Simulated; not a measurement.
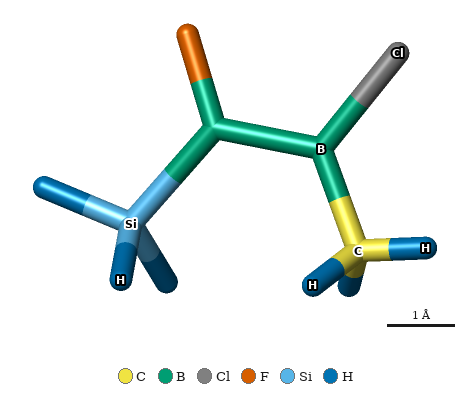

*The structure as given in the input (stick view, seen at a tilt).*

## Geometry relaxation, with input and output: CH6B2ClFSi (part 1 of 2)

The run: geometry relaxation of CH6B2ClFSi. Method and program: RKS PBE-D4/STO-3G.

It belongs to a series of runs on one base structure; here: end point A relaxed.

## Input file
```yaml
crystal:
  periodic: [false, false, false]
  atoms:
    - { symbol: C, position_ang: [0.5648, -1.7241, 0.1697] }
    - { symbol: B, position_ang: [0.1303, -0.7477, -1.0719] }
    - { symbol: Cl, position_ang: [0.1719, -1.4167, -2.8008] }
    - { symbol: B, position_ang: [-0.2564, 0.8464, -0.8407] }
    - { symbol: F, position_ang: [-0.6688, 1.6485, -1.9941] }
    - { symbol: Si, position_ang: [-0.4242, 1.6171, 0.9448] }
    - { symbol: H, position_ang: [-0.3256, -1.7661, 0.8465] }
    - { symbol: H, position_ang: [0.8347, -2.6718, -0.2136] }
    - { symbol: H, position_ang: [1.3792, -1.2234, 0.7487] }
    - { symbol: H, position_ang: [0.9063, 1.5362, 1.5969] }
    - { symbol: H, position_ang: [-1.395, 0.8358, 1.7747] }
    - { symbol: H, position_ang: [-0.8401, 3.0108, 0.8737] }
basis:
  gaussian: { orbitals: STO-3G }
hamiltonian:
  xc: pbe
  dispersion: d4
relax:
  f_tol: 0.015
  max_steps: 40
```

Run as:
```bash
dft run input.yaml --threads 1 --pin off --max-ram 2048MiB --backend cpu --events-out ev --progress --plain --runs-dir out
```

## Log
```
The last accepted step is kept in [file] (removed where the run ends without a failure and the disk answers)
Engine: dft, aarch64-unknown-linux-gnu
Functional definition: PBE
  parameter kappa = 0.804
  parameter beta = 0.06672455060314922
  exchange = pbe_x(kappa = kappa, mu = beta*pi^2/3)
  correlation = pbe_c(beta = beta)
610 factors; integrals over basis functions are off by at most 4.6e-5 eV
mean field evaluation 1: about -25291.7787 eV, gradient 1.9e1 eV
mean field evaluation 2: about -25288.7308 eV, gradient 3.4e1 eV
mean field evaluation 4: about -25293.1279 eV, gradient 3.1e0 eV
mean field evaluation 8: about -25293.0385 eV, gradient 2.9e-1 eV
mean field evaluation 16: about -25293.0388 eV, gradient 1.2e-5 eV
mean field -25293.03880085 eV, -929.5020316939 hartree, gradient 1.2e-5 eV, S^2 0.000000; 0 other end points of the search recorded, 0 dependent functions left out
the calculation of the forces begins
reference -25293.03882471 eV, -929.5020325705 hartree; 31, 31 occupied and 13, 13 virtual orbitals, 610 factors
relax step   1: F+E_penalty+E_count = -25293.32059436 eV  Δ(F+E_penalty+E_count) = +0.000e0 eV  max|allowed force component| = 3.764e0 eV/Å  Δτ_max = 0.0000 Å  (24 SCF iters, accepted)
these checks for a lower state are left out or cut short: starts, cluster_reference, orbital_swaps, neighbouring_geometries, increment
610 factors; integrals over basis functions are off by at most 4.4e-5 eV
mean field -25293.31008687 eV, -929.5120012713 hartree, gradient 1.0e-5 eV, S^2 0.000000; 0 other end points of the search recorded, 0 dependent functions left out
[... from here on the field's lines of each further geometry are left out, up to the last ...]
relax step   2: F+E_penalty+E_count = -25293.58804971 eV  Δ(F+E_penalty+E_count) = -2.675e-1 eV  max|allowed force component| = 3.006e0 eV/Å  Δτ_max = 0.1913 Å  (29 SCF iters, accepted)
relax step   3: F+E_penalty+E_count = -25293.94453948 eV  Δ(F+E_penalty+E_count) = -3.565e-1 eV  max|allowed force component| = 5.951e-1 eV/Å  Δτ_max = 0.2000 Å  (25 SCF iters, accepted)
relax step   4: F+E_penalty+E_count = -25293.96777974 eV  Δ(F+E_penalty+E_count) = -2.324e-2 eV  max|allowed force component| = 2.605e-1 eV/Å  Δτ_max = 0.2000 Å  (25 SCF iters, accepted)
relax step   5: F+E_penalty+E_count = -25293.98436088 eV  Δ(F+E_penalty+E_count) = -1.658e-2 eV  max|allowed force component| = 2.879e-1 eV/Å  Δτ_max = 0.1750 Å  (26 SCF iters, accepted)
relax step   6: F+E_penalty+E_count = -25294.00402181 eV  Δ(F+E_penalty+E_count) = -1.966e-2 eV  max|allowed force component| = 4.294e-1 eV/Å  Δτ_max = 0.1923 Å  (25 SCF iters, accepted)
relax step   7: F+E_penalty+E_count = -25294.01594790 eV  Δ(F+E_penalty+E_count) = -1.193e-2 eV  max|allowed force component| = 5.596e-1 eV/Å  Δτ_max = 0.1567 Å  (25 SCF iters, accepted)
relax step   8: F+E_penalty+E_count = -25294.03986815 eV  Δ(F+E_penalty+E_count) = -2.392e-2 eV  max|allowed force component| = 3.661e-1 eV/Å  Δτ_max = 0.1693 Å  (25 SCF iters, accepted)
relax step   9: F+E_penalty+E_count = -25294.06598683 eV  Δ(F+E_penalty+E_count) = -2.612e-2 eV  max|allowed force component| = 2.738e-1 eV/Å  Δτ_max = 0.1957 Å  (25 SCF iters, accepted)
relax step  10: F+E_penalty+E_count = -25294.07578162 eV  Δ(F+E_penalty+E_count) = -9.795e-3 eV  max|allowed force component| = 6.105e-1 eV/Å  Δτ_max = 0.1940 Å  (25 SCF iters, accepted)
relax step  11: F+E_penalty+E_count = -25294.09431836 eV  Δ(F+E_penalty+E_count) = -1.854e-2 eV  max|allowed force component| = 2.767e-1 eV/Å  Δτ_max = 0.1716 Å  (25 SCF iters, accepted)
relax step  12: F+E_penalty+E_count = -25294.10238970 eV  Δ(F+E_penalty+E_count) = -8.071e-3 eV  max|allowed force component| = 1.902e-1 eV/Å  Δτ_max = 0.1092 Å  (24 SCF iters, accepted)
relax step  13: F+E_penalty+E_count = -25294.09991203 eV  Δ(F+E_penalty+E_count) = +2.478e-3 eV  max|allowed force component| = 3.163e-1 eV/Å  Δτ_max = 0.0711 Å  (25 SCF iters, rejected (line search))
relax step  14: F+E_penalty+E_count = -25294.10522963 eV  Δ(F+E_penalty+E_count) = -2.840e-3 eV  max|allowed force component| = 4.219e-2 eV/Å  Δτ_max = 0.0356 Å  (25 SCF iters, accepted)
relax step  15: F+E_penalty+E_count = -25294.10646197 eV  Δ(F+E_penalty+E_count) = -1.232e-3 eV  max|allowed force component| = 2.243e-2 eV/Å  Δτ_max = 0.0535 Å  (25 SCF iters, accepted)
relax step  16: F+E_penalty+E_count = -25294.10669443 eV  Δ(F+E_penalty+E_count) = -2.325e-4 eV  max|allowed force component| = 2.989e-2 eV/Å  Δτ_max = 0.0182 Å  (26 SCF iters, accepted)
the calculation of the forces begins
reference -25293.82646864 eV, -929.5309779511 hartree; 31, 31 occupied and 13, 13 virtual orbitals, 610 factors
relax step  17: F+E_penalty+E_count = -25294.10679099 eV  Δ(F+E_penalty+E_count) = -9.655e-5 eV  max|allowed force component| = 1.302e-2 eV/Å  Δτ_max = 0.0128 Å  (20 SCF iters, accepted)
```

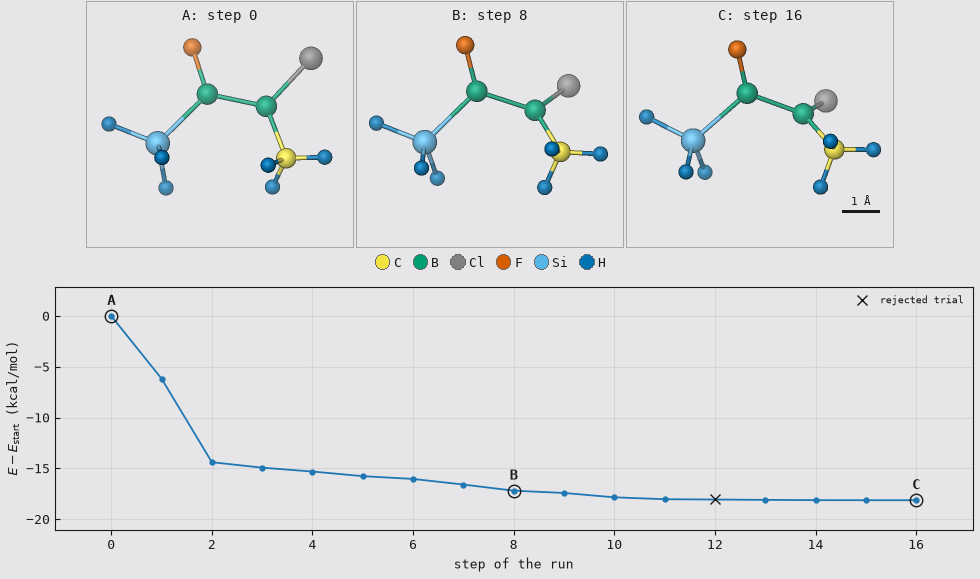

*Frames of the relaxation (ball-and-stick view, seen at a tilt) above the curves, on which the letters mark them (the first geometry is step 0 here and step 1 in the log).*

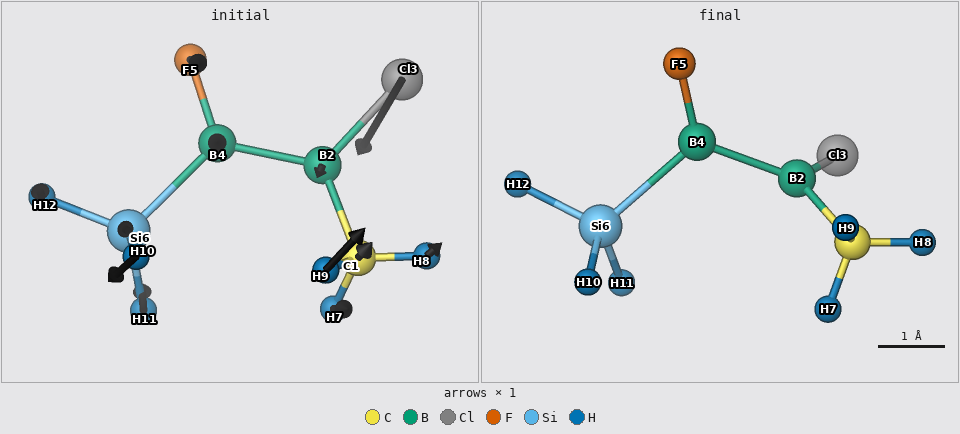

*Before (left) and after (right) the relaxation, at one scale (ball-and-stick view, seen at a tilt). The black arrows give the displacements, at true length.*

The largest move after the best rigid fit is that of Cl3, 1.86 Å. By element the largest moves are Cl 1.86 Å, F 1.49 Å, H 0.96 Å, B 0.41 Å, C 0.41 Å, Si 0.35 Å. Among the contacts that change: B4–F5 1.464 → 1.329 Å, C1–B2 1.638 → 1.580 Å, B4–Si6 1.952 → 2.006 Å, C1–H8 1.057 → 1.105 Å. Among the angles that change: B2–B4–Si6 121.8° → 115.0°, H7–C1–H8 112.9° → 106.9°, B2–B4–F5 118.9° → 124.7°. After 16 geometry steps the energy has fallen by 18.1 kcal/mol. Largest force component: 3.8 eV/Å at the start, 0.013 eV/Å at the end. The line search rejected the trial step at point 12 (counted from 0) and went back. (Atoms are counted from 1 in the order of the input.)

```
610 factors; integrals over basis functions are off by at most 6.1e-5 eV
mean field -25293.82644365 eV, -929.5309770330 hartree, gradient 1.9e-5 eV, S^2 0.000000; 1 other end points of the search recorded, 0 dependent functions left out
the calculation of the forces begins
reference -25293.82646864 eV, -929.5309779511 hartree; 31, 31 occupied and 13, 13 virtual orbitals, 610 factors
Total energy: -25294.10681597 eV, -929.5412805255 hartree
Atom 0 at     0.900463    -1.795404    -0.073465 Å, force    -0.005002     0.006146    -0.008040 eV/Å
Atom 1 at     0.025265    -0.752952    -0.874918 Å, force     0.008188    -0.010381     0.008621 eV/Å
Atom 2 at    -1.376366    -1.400979    -1.815960 Å, force    -0.003621    -0.001424    -0.004870 eV/Å
Atom 3 at     0.138313     0.912544    -0.758090 Å, force    -0.006829     0.004242     0.013023 eV/Å
Atom 4 at     0.770786     1.691531    -1.629308 Å, force     0.004622     0.000156    -0.006682 eV/Å
Atom 5 at    -0.760437     1.713935     0.846161 Å, force    -0.001967    -0.000753    -0.000159 eV/Å
Atom 6 at     0.497251    -1.872509     0.959565 Å, force    -0.000411     0.001301    -0.000493 eV/Å
Atom 7 at     0.875840    -2.812487    -0.505102 Å, force     0.001298    -0.001931     0.001258 eV/Å
Atom 8 at     1.953573    -1.472198     0.026236 Å, force     0.001104     0.001917    -0.000904 eV/Å
Atom 9 at     0.164866     1.708137     1.973643 Å, force    -0.000010    -0.000241    -0.000951 eV/Å
Atom 10 at    -1.922617     0.934245     1.246451 Å, force     0.000538     0.002033    -0.000493 eV/Å
Atom 11 at    -1.189837     3.091137     0.638688 Å, force     0.002090    -0.001064    -0.000311 eV/Å
Dipole moment:     0.336697     0.153300     0.139207 e Å
```

## Trajectory as extended XYZ (Å, eV, eV/Å), 17 frames, from step=1 to step=17
```
12
Properties=species:S:1:pos:R:3:forces:R:3 step=1 energy=-25293.32059
C     0.5648   -1.7241    0.1697   -1.3529   3.1053  -0.7753
B     0.1303   -0.7477   -1.0719    1.0350  -1.4832  -0.0795
Cl    0.1719   -1.4167   -2.8008   -0.0674   0.2616   1.1589
B    -0.2564    0.8464   -0.8407   -2.0721   2.8117  -3.7641
F    -0.6688    1.6485   -1.9941    1.4357  -2.4364   3.4608
Si   -0.4242    1.6171    0.9448    0.1968  -0.1417   0.8349
H    -0.3256   -1.7661    0.8465    0.4115  -0.3309  -0.1412
H     0.8347   -2.6718   -0.2136    0.6422  -1.9890  -0.1152
H     1.3792   -1.2234    0.7487   -0.1764  -0.4136  -0.2451
H     0.9063    1.5362    1.5969   -0.6053   0.1069  -0.0993
H    -1.3950    0.8358    1.7747    0.5759   0.5038  -0.4729
H    -0.8401    3.0108    0.8737   -0.0230   0.0056   0.2380
12
Properties=species:S:1:pos:R:3:forces:R:3 step=2 energy=-25293.58805
C     0.5771   -1.7559    0.0948   -0.0046   0.8717  -0.2220
B     0.1733   -0.7537   -1.0793   -0.9782  -1.2114   0.0532
Cl    0.1197   -1.4851   -2.7515    0.1394   0.3779   0.3553
B    -0.4359    0.8166   -0.8310    1.4592   2.5381  -3.0059
F    -0.4777    1.6498   -1.9858   -0.3266  -2.0712   2.7189
Si   -0.4570    1.6945    0.9474   -0.6231  -0.1870   0.3567
H    -0.2679   -1.8429    0.8131    0.0383   0.0152  -0.1190
H     0.8768   -2.7616   -0.2287    0.1021  -0.1503  -0.0580
H     1.4006   -1.2872    0.6702    0.1130  -0.1682   0.1325
H     0.8351    1.6289    1.6261    0.0200  -0.0660  -0.2107
H    -1.3854    0.9523    1.7946    0.0331   0.0975   0.0875
H    -0.8817    3.0894    0.9639    0.0274  -0.0463  -0.0883
12
Properties=species:S:1:pos:R:3:forces:R:3 step=3 energy=-25293.94454
C     0.6036   -1.7359    0.0961   -0.0964   0.1616  -0.1200
B     0.1061   -0.7796   -1.0589    0.1039  -0.1394   0.0131
Cl   -0.0769   -1.4723   -2.7173   -0.0377  -0.0487   0.0564
B    -0.2633    0.8712   -0.8598   -0.0769   0.5296  -0.5586
F    -0.3061    1.6538   -1.9550    0.0250  -0.4287   0.5951
Si   -0.5220    1.6678    0.9464    0.0767   0.0096  -0.0215
H    -0.1867   -1.7997    0.8753    0.0376  -0.0169  -0.0208
H     0.8560   -2.7584   -0.2316    0.0278  -0.0317   0.0309
H     1.4846   -1.2899    0.6036   -0.0199  -0.0450  -0.0131
H     0.7730    1.6165    1.6125    0.0186   0.0298   0.0798
H    -1.4432    0.9110    1.7838   -0.0253  -0.0114  -0.0576
H    -0.9479    3.0604    0.9389   -0.0334  -0.0087   0.0163
12
Properties=species:S:1:pos:R:3:forces:R:3 step=4 energy=-25293.96778
C     0.6306   -1.7329    0.0818    0.0510   0.0687  -0.0328
B     0.0919   -0.7815   -1.0528   -0.0915   0.0227  -0.0198
Cl   -0.2678   -1.5081   -2.6695   -0.0148  -0.0084   0.0914
B    -0.2156    0.8934   -0.8616    0.2605  -0.0853  -0.0307
F    -0.1636    1.6646   -1.9444   -0.0493   0.0632  -0.0050
Si   -0.5203    1.6814    0.9430   -0.1125  -0.0911   0.0020
H    -0.1170   -1.7773    0.9001   -0.0654  -0.0092   0.0201
H     0.8562   -2.7633   -0.2359   -0.0298  -0.0843  -0.0564
H     1.5417   -1.3087    0.5463    0.0603   0.0696   0.0199
H     0.7237    1.6516    1.7053   -0.0119   0.0048  -0.0254
H    -1.4793    0.8709    1.6822    0.0002   0.0347   0.0310
H    -1.0035    3.0549    0.9395    0.0032   0.0146   0.0057
```

The PBE-D4/STO-3G relaxation behind this (12 atoms in its input) took 57 s on one thread (processor not recorded). The program was a development build.
